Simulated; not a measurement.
Molecular dynamics of ZrH$_{2}$Cl$_{2}$O$_{2}$ (part 1 of 2)

- system: ZrH$_{2}$Cl$_{2}$O$_{2}$
- method: RHF/def2-SVP

It belongs to a series of runs on one base structure; here: dynamics from the start. Figures and captions count atoms from 1; the log counts them from 0 in places.

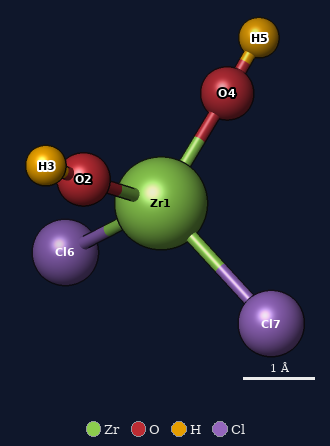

*The input geometry (ball-and-stick view, seen at a tilt; atoms are numbered from 1 in the order of the input). Sticks mark near contacts.*

**Input**
```yaml
crystal:
  periodic: [false, false, false]
  atoms:
    - { symbol: Zr, position_ang: [-0.157503, -0.140317, -0.069465] }
    - { symbol: O, position_ang: [-0.360108, -0.13944, 1.817285] }
    - { symbol: H, position_ang: [-0.431865, -0.142704, 2.755531] }
    - { symbol: O, position_ang: [1.671469, -0.340557, -0.533988] }
    - { symbol: H, position_ang: [2.58626, -0.441247, -0.73008] }
    - { symbol: Cl, position_ang: [-0.966856, 1.937284, -0.945166] }
    - { symbol: Cl, position_ang: [-1.404297, -1.966519, -0.990717] }
basis:
  gaussian: { orbitals: def2-SVP }
hamiltonian:
  xc: hf
md:
  timestep: 0.5
  n_steps: 100
  ensemble: nve
  temperature: 200.0
  initial_velocities: maxwell_boltzmann
  seed: 767510
  masses: [{ species: H, mass: 10.0 }]
```

Run on 1 thread of Intel Xeon (Sapphire Rapids), 32 GiB of memory available, shared host.

Launched with:
```bash
dft run input.yaml --threads 1 --pin off --max-ram 2048MiB --backend cpu --events-out ev --progress --plain --runs-dir out
```

**What the program printed**
```
Engine: dft, x86_64-unknown-linux-gnu
Functional definition: HF
  exchange = exact_x
  correlation = 0
1077 factors; integrals over basis functions are off by at most 7.1e-4 eV
mean field evaluation 1: about -30370.8711 eV, gradient 5.4e1 eV
mean field evaluation 2: about -30370.9565 eV, gradient 5.4e1 eV
mean field evaluation 4: about -30376.6777 eV, gradient 2.7e0 eV
mean field evaluation 8: about -30376.7239 eV, gradient 1.2e-1 eV
mean field -30376.72398598 eV, -1116.3240164018 hartree, gradient 2.3e-5 eV, S^2 0.000000; 0 other end points of the search recorded, 0 dependent functions left out
the calculation of the forces begins
reference -30376.72398598 eV, -1116.3240164018 hartree; 32, 32 occupied and 73, 73 virtual orbitals, 1077 factors
md step     0: t =     0.00 fs  T =   200.0 K  F+E_penalty+E_count = -30376.72398598 eV  E_kin = 0.129260 eV  conserved = -30376.59472598 eV  (39 SCF iters)
these checks for a lower state are left out or cut short: starts, cluster_reference, orbital_swaps, neighbouring_geometries, increment
1077 factors; integrals over basis functions are off by at most 7.1e-4 eV
mean field evaluation 16: about -30376.5565 eV, gradient 2.2e-3 eV
mean field -30376.72382663 eV, -1116.3240105459 hartree, gradient 1.2e-5 eV, S^2 0.000000; 0 other end points of the search recorded, 0 dependent functions left out
the calculation of the forces begins
reference -30376.72382663 eV, -1116.3240105459 hartree; 32, 32 occupied and 73, 73 virtual orbitals, 1077 factors
md step     1: t =     0.50 fs  T =   199.8 K  F+E_penalty+E_count = -30376.72382663 eV  E_kin = 0.129102 eV  conserved = -30376.59472506 eV  (38 SCF iters)
[... from here on the SCF iterations and repeated set-up lines of each step are left out, up to the last step ...]
md step     2: t =     1.00 fs  T =   198.9 K  F+E_penalty+E_count = -30376.72327528 eV  E_kin = 0.128552 eV  conserved = -30376.59472305 eV  (39 SCF iters)
md step     3: t =     1.50 fs  T =   197.5 K  F+E_penalty+E_count = -30376.72236244 eV  E_kin = 0.127642 eV  conserved = -30376.59472016 eV  (38 SCF iters)
md step     4: t =     2.00 fs  T =   195.6 K  F+E_penalty+E_count = -30376.72113274 eV  E_kin = 0.126416 eV  conserved = -30376.59471667 eV  (39 SCF iters)
md step     5: t =     2.50 fs  T =   193.3 K  F+E_penalty+E_count = -30376.71964047 eV  E_kin = 0.124928 eV  conserved = -30376.59471291 eV  (39 SCF iters)
md step     6: t =     3.00 fs  T =   190.7 K  F+E_penalty+E_count = -30376.71794443 eV  E_kin = 0.123235 eV  conserved = -30376.59470922 eV  (39 SCF iters)
md step     7: t =     3.50 fs  T =   187.8 K  F+E_penalty+E_count = -30376.71610254 eV  E_kin = 0.121397 eV  conserved = -30376.59470592 eV  (38 SCF iters)
md step     8: t =     4.00 fs  T =   184.8 K  F+E_penalty+E_count = -30376.71416676 eV  E_kin = 0.119463 eV  conserved = -30376.59470327 eV  (38 SCF iters)
md step     9: t =     4.50 fs  T =   181.8 K  F+E_penalty+E_count = -30376.71217900 eV  E_kin = 0.117478 eV  conserved = -30376.59470145 eV  (38 SCF iters)
md step    10: t =     5.00 fs  T =   178.7 K  F+E_penalty+E_count = -30376.71016808 eV  E_kin = 0.115468 eV  conserved = -30376.59470053 eV  (39 SCF iters)
md step    11: t =     5.50 fs  T =   175.5 K  F+E_penalty+E_count = -30376.70814848 eV  E_kin = 0.113448 eV  conserved = -30376.59470054 eV  (39 SCF iters)
md step    12: t =     6.00 fs  T =   172.4 K  F+E_penalty+E_count = -30376.70612034 eV  E_kin = 0.111419 eV  conserved = -30376.59470135 eV  (38 SCF iters)
md step    13: t =     6.50 fs  T =   169.2 K  F+E_penalty+E_count = -30376.70407135 eV  E_kin = 0.109369 eV  conserved = -30376.59470275 eV  (38 SCF iters)
md step    14: t =     7.00 fs  T =   166.0 K  F+E_penalty+E_count = -30376.70197969 eV  E_kin = 0.107275 eV  conserved = -30376.59470450 eV  (39 SCF iters)
md step    15: t =     7.50 fs  T =   162.6 K  F+E_penalty+E_count = -30376.69981814 eV  E_kin = 0.105112 eV  conserved = -30376.59470632 eV  (38 SCF iters)
md step    16: t =     8.00 fs  T =   159.1 K  F+E_penalty+E_count = -30376.69755855 eV  E_kin = 0.102851 eV  conserved = -30376.59470797 eV  (38 SCF iters)
md step    17: t =     8.50 fs  T =   155.4 K  F+E_penalty+E_count = -30376.69517631 eV  E_kin = 0.100467 eV  conserved = -30376.59470907 eV  (39 SCF iters)
md step    18: t =     9.00 fs  T =   151.5 K  F+E_penalty+E_count = -30376.69265473 eV  E_kin = 0.097945 eV  conserved = -30376.59470947 eV  (38 SCF iters)
md step    19: t =     9.50 fs  T =   147.4 K  F+E_penalty+E_count = -30376.68998823 eV  E_kin = 0.095279 eV  conserved = -30376.59470904 eV  (39 SCF iters)
md step    20: t =    10.00 fs  T =   143.1 K  F+E_penalty+E_count = -30376.68718456 eV  E_kin = 0.092477 eV  conserved = -30376.59470772 eV  (64 SCF iters)
md step    21: t =    10.50 fs  T =   138.6 K  F+E_penalty+E_count = -30376.68426559 eV  E_kin = 0.089560 eV  conserved = -30376.59470554 eV  (39 SCF iters)
md step    22: t =    11.00 fs  T =   133.9 K  F+E_penalty+E_count = -30376.68126669 eV  E_kin = 0.086564 eV  conserved = -30376.59470264 eV  (39 SCF iters)
md step    23: t =    11.50 fs  T =   129.3 K  F+E_penalty+E_count = -30376.67823473 eV  E_kin = 0.083536 eV  conserved = -30376.59469922 eV  (39 SCF iters)
md step    24: t =    12.00 fs  T =   124.6 K  F+E_penalty+E_count = -30376.67522484 eV  E_kin = 0.080529 eV  conserved = -30376.59469553 eV  (39 SCF iters)
md step    25: t =    12.50 fs  T =   120.1 K  F+E_penalty+E_count = -30376.67229650 eV  E_kin = 0.077604 eV  conserved = -30376.59469213 eV  (39 SCF iters)
md step    26: t =    13.00 fs  T =   115.8 K  F+E_penalty+E_count = -30376.66950787 eV  E_kin = 0.074819 eV  conserved = -30376.59468881 eV  (39 SCF iters)
md step    27: t =    13.50 fs  T =   111.8 K  F+E_penalty+E_count = -30376.66691253 eV  E_kin = 0.072226 eV  conserved = -30376.59468608 eV  (39 SCF iters)
md step    28: t =    14.00 fs  T =   108.1 K  F+E_penalty+E_count = -30376.66455406 eV  E_kin = 0.069870 eV  conserved = -30376.59468419 eV  (38 SCF iters)
md step    29: t =    14.50 fs  T =   104.9 K  F+E_penalty+E_count = -30376.66246275 eV  E_kin = 0.067779 eV  conserved = -30376.59468328 eV  (39 SCF iters)
md step    30: t =    15.00 fs  T =   102.1 K  F+E_penalty+E_count = -30376.66065312 eV  E_kin = 0.065970 eV  conserved = -30376.59468341 eV  (38 SCF iters)
md step    31: t =    15.50 fs  T =    99.7 K  F+E_penalty+E_count = -30376.65912301 eV  E_kin = 0.064438 eV  conserved = -30376.59468456 eV  (39 SCF iters)
md step    32: t =    16.00 fs  T =    97.7 K  F+E_penalty+E_count = -30376.65785407 eV  E_kin = 0.063167 eV  conserved = -30376.59468658 eV  (39 SCF iters)
md step    33: t =    16.50 fs  T =    96.1 K  F+E_penalty+E_count = -30376.65681388 eV  E_kin = 0.062125 eV  conserved = -30376.59468928 eV  (39 SCF iters)
md step    34: t =    17.00 fs  T =    94.8 K  F+E_penalty+E_count = -30376.65595899 eV  E_kin = 0.061267 eV  conserved = -30376.59469212 eV  (39 SCF iters)
md step    35: t =    17.50 fs  T =    93.7 K  F+E_penalty+E_count = -30376.65524036 eV  E_kin = 0.060545 eV  conserved = -30376.59469532 eV  (39 SCF iters)
md step    36: t =    18.00 fs  T =    92.7 K  F+E_penalty+E_count = -30376.65460666 eV  E_kin = 0.059908 eV  conserved = -30376.59469830 eV  (39 SCF iters)
md step    37: t =    18.50 fs  T =    91.8 K  F+E_penalty+E_count = -30376.65401020 eV  E_kin = 0.059309 eV  conserved = -30376.59470078 eV  (38 SCF iters)
md step    38: t =    19.00 fs  T =    90.8 K  F+E_penalty+E_count = -30376.65341120 eV  E_kin = 0.058709 eV  conserved = -30376.59470255 eV  (39 SCF iters)
md step    39: t =    19.50 fs  T =    89.9 K  F+E_penalty+E_count = -30376.65278131 eV  E_kin = 0.058078 eV  conserved = -30376.59470345 eV  (39 SCF iters)
md step    40: t =    20.00 fs  T =    88.8 K  F+E_penalty+E_count = -30376.65210594 eV  E_kin = 0.057403 eV  conserved = -30376.59470344 eV  (39 SCF iters)
md step    41: t =    20.50 fs  T =    87.7 K  F+E_penalty+E_count = -30376.65138511 eV  E_kin = 0.056683 eV  conserved = -30376.59470256 eV  (38 SCF iters)
md step    42: t =    21.00 fs  T =    86.5 K  F+E_penalty+E_count = -30376.65063267 eV  E_kin = 0.055932 eV  conserved = -30376.59470095 eV  (38 SCF iters)
md step    43: t =    21.50 fs  T =    85.4 K  F+E_penalty+E_count = -30376.64987408 eV  E_kin = 0.055175 eV  conserved = -30376.59469878 eV  (39 SCF iters)
md step    44: t =    22.00 fs  T =    84.2 K  F+E_penalty+E_count = -30376.64914316 eV  E_kin = 0.054447 eV  conserved = -30376.59469641 eV  (39 SCF iters)
md step    45: t =    22.50 fs  T =    83.2 K  F+E_penalty+E_count = -30376.64847746 eV  E_kin = 0.053783 eV  conserved = -30376.59469410 eV  (38 SCF iters)
md step    46: t =    23.00 fs  T =    82.3 K  F+E_penalty+E_count = -30376.64791371 eV  E_kin = 0.053222 eV  conserved = -30376.59469214 eV  (38 SCF iters)
md step    47: t =    23.50 fs  T =    81.7 K  F+E_penalty+E_count = -30376.64748314 eV  E_kin = 0.052792 eV  conserved = -30376.59469079 eV  (38 SCF iters)
md step    48: t =    24.00 fs  T =    81.3 K  F+E_penalty+E_count = -30376.64720731 eV  E_kin = 0.052517 eV  conserved = -30376.59469024 eV  (39 SCF iters)
md step    49: t =    24.50 fs  T =    81.1 K  F+E_penalty+E_count = -30376.64709504 eV  E_kin = 0.052404 eV  conserved = -30376.59469061 eV  (39 SCF iters)
md step    50: t =    25.00 fs  T =    81.2 K  F+E_penalty+E_count = -30376.64714058 eV  E_kin = 0.052449 eV  conserved = -30376.59469191 eV  (39 SCF iters)
md step    51: t =    25.50 fs  T =    81.4 K  F+E_penalty+E_count = -30376.64732333 eV  E_kin = 0.052629 eV  conserved = -30376.59469407 eV  (38 SCF iters)
md step    52: t =    26.00 fs  T =    81.9 K  F+E_penalty+E_count = -30376.64760907 eV  E_kin = 0.052912 eV  conserved = -30376.59469693 eV  (39 SCF iters)
md step    53: t =    26.50 fs  T =    82.4 K  F+E_penalty+E_count = -30376.64795262 eV  E_kin = 0.053252 eV  conserved = -30376.59470023 eV  (39 SCF iters)
md step    54: t =    27.00 fs  T =    82.9 K  F+E_penalty+E_count = -30376.64830169 eV  E_kin = 0.053598 eV  conserved = -30376.59470369 eV  (63 SCF iters)
md step    55: t =    27.50 fs  T =    83.4 K  F+E_penalty+E_count = -30376.64860148 eV  E_kin = 0.053894 eV  conserved = -30376.59470699 eV  (38 SCF iters)
md step    56: t =    28.00 fs  T =    83.7 K  F+E_penalty+E_count = -30376.64879970 eV  E_kin = 0.054090 eV  conserved = -30376.59470984 eV  (38 SCF iters)
md step    57: t =    28.50 fs  T =    83.8 K  F+E_penalty+E_count = -30376.64885143 eV  E_kin = 0.054139 eV  conserved = -30376.59471196 eV  (38 SCF iters)
md step    58: t =    29.00 fs  T =    83.6 K  F+E_penalty+E_count = -30376.64872341 eV  E_kin = 0.054010 eV  conserved = -30376.59471314 eV  (39 SCF iters)
md step    59: t =    29.50 fs  T =    83.1 K  F+E_penalty+E_count = -30376.64839729 eV  E_kin = 0.053684 eV  conserved = -30376.59471326 eV  (39 SCF iters)
md step    60: t =    30.00 fs  T =    82.3 K  F+E_penalty+E_count = -30376.64787166 eV  E_kin = 0.053159 eV  conserved = -30376.59471230 eV  (39 SCF iters)
md step    61: t =    30.50 fs  T =    81.2 K  F+E_penalty+E_count = -30376.64716237 eV  E_kin = 0.052452 eV  conserved = -30376.59471033 eV  (39 SCF iters)
md step    62: t =    31.00 fs  T =    79.8 K  F+E_penalty+E_count = -30376.64630135 eV  E_kin = 0.051594 eV  conserved = -30376.59470752 eV  (39 SCF iters)
md step    63: t =    31.50 fs  T =    78.3 K  F+E_penalty+E_count = -30376.64533379 eV  E_kin = 0.050630 eV  conserved = -30376.59470413 eV  (39 SCF iters)
md step    64: t =    32.00 fs  T =    76.8 K  F+E_penalty+E_count = -30376.64431400 eV  E_kin = 0.049614 eV  conserved = -30376.59470048 eV  (39 SCF iters)
md step    65: t =    32.50 fs  T =    75.2 K  F+E_penalty+E_count = -30376.64330037 eV  E_kin = 0.048603 eV  conserved = -30376.59469692 eV  (39 SCF iters)
md step    66: t =    33.00 fs  T =    73.7 K  F+E_penalty+E_count = -30376.64234978 eV  E_kin = 0.047656 eV  conserved = -30376.59469379 eV  (38 SCF iters)
md step    67: t =    33.50 fs  T =    72.4 K  F+E_penalty+E_count = -30376.64151218 eV  E_kin = 0.046821 eV  conserved = -30376.59469140 eV  (38 SCF iters)
md step    68: t =    34.00 fs  T =    71.4 K  F+E_penalty+E_count = -30376.64082582 eV  E_kin = 0.046136 eV  conserved = -30376.59468995 eV  (38 SCF iters)
md step    69: t =    34.50 fs  T =    70.6 K  F+E_penalty+E_count = -30376.64031377 eV  E_kin = 0.045624 eV  conserved = -30376.59468959 eV  (38 SCF iters)
md step    70: t =    35.00 fs  T =    70.1 K  F+E_penalty+E_count = -30376.63998206 eV  E_kin = 0.045292 eV  conserved = -30376.59469029 eV  (39 SCF iters)
md step    71: t =    35.50 fs  T =    69.8 K  F+E_penalty+E_count = -30376.63981969 eV  E_kin = 0.045128 eV  conserved = -30376.59469191 eV  (38 SCF iters)
md step    72: t =    36.00 fs  T =    69.8 K  F+E_penalty+E_count = -30376.63980070 eV  E_kin = 0.045106 eV  conserved = -30376.59469427 eV  (38 SCF iters)
md step    73: t =    36.50 fs  T =    69.9 K  F+E_penalty+E_count = -30376.63988772 eV  E_kin = 0.045191 eV  conserved = -30376.59469704 eV  (38 SCF iters)
md step    74: t =    37.00 fs  T =    70.1 K  F+E_penalty+E_count = -30376.64003704 eV  E_kin = 0.045337 eV  conserved = -30376.59469984 eV  (39 SCF iters)
md step    75: t =    37.50 fs  T =    70.4 K  F+E_penalty+E_count = -30376.64020429 eV  E_kin = 0.045502 eV  conserved = -30376.59470232 eV  (39 SCF iters)
md step    76: t =    38.00 fs  T =    70.6 K  F+E_penalty+E_count = -30376.64035017 eV  E_kin = 0.045646 eV  conserved = -30376.59470416 eV  (39 SCF iters)
md step    77: t =    38.50 fs  T =    70.8 K  F+E_penalty+E_count = -30376.64044555 eV  E_kin = 0.045740 eV  conserved = -30376.59470512 eV  (39 SCF iters)
md step    78: t =    39.00 fs  T =    70.8 K  F+E_penalty+E_count = -30376.64047536 eV  E_kin = 0.045770 eV  conserved = -30376.59470505 eV  (38 SCF iters)
md step    79: t =    39.50 fs  T =    70.8 K  F+E_penalty+E_count = -30376.64044069 eV  E_kin = 0.045737 eV  conserved = -30376.59470394 eV  (38 SCF iters)
md step    80: t =    40.00 fs  T =    70.6 K  F+E_penalty+E_count = -30376.64035905 eV  E_kin = 0.045657 eV  conserved = -30376.59470194 eV  (38 SCF iters)
md step    81: t =    40.50 fs  T =    70.5 K  F+E_penalty+E_count = -30376.64026241 eV  E_kin = 0.045563 eV  conserved = -30376.59469923 eV  (38 SCF iters)
md step    82: t =    41.00 fs  T =    70.4 K  F+E_penalty+E_count = -30376.64019381 eV  E_kin = 0.045498 eV  conserved = -30376.59469613 eV  (38 SCF iters)
md step    83: t =    41.50 fs  T =    70.4 K  F+E_penalty+E_count = -30376.64020225 eV  E_kin = 0.045509 eV  conserved = -30376.59469303 eV  (38 SCF iters)
md step    84: t =    42.00 fs  T =    70.6 K  F+E_penalty+E_count = -30376.64033695 eV  E_kin = 0.045647 eV  conserved = -30376.59469029 eV  (38 SCF iters)
md step    85: t =    42.50 fs  T =    71.1 K  F+E_penalty+E_count = -30376.64064139 eV  E_kin = 0.045953 eV  conserved = -30376.59468825 eV  (38 SCF iters)
md step    86: t =    43.00 fs  T =    71.9 K  F+E_penalty+E_count = -30376.64114790 eV  E_kin = 0.046461 eV  conserved = -30376.59468720 eV  (38 SCF iters)
md step    87: t =    43.50 fs  T =    73.0 K  F+E_penalty+E_count = -30376.64187333 eV  E_kin = 0.047186 eV  conserved = -30376.59468729 eV  (63 SCF iters)
md step    88: t =    44.00 fs  T =    74.5 K  F+E_penalty+E_count = -30376.64281639 eV  E_kin = 0.048128 eV  conserved = -30376.59468858 eV  (38 SCF iters)
md step    89: t =    44.50 fs  T =    76.2 K  F+E_penalty+E_count = -30376.64395680 eV  E_kin = 0.049266 eV  conserved = -30376.59469101 eV  (38 SCF iters)
```

Timing: the run behind this (7 atoms in its input) took 3.8 min of wall time on one thread of Intel Xeon Platinum 8488C (Sapphire Rapids). The machine was shared with other jobs. The program was a development build.
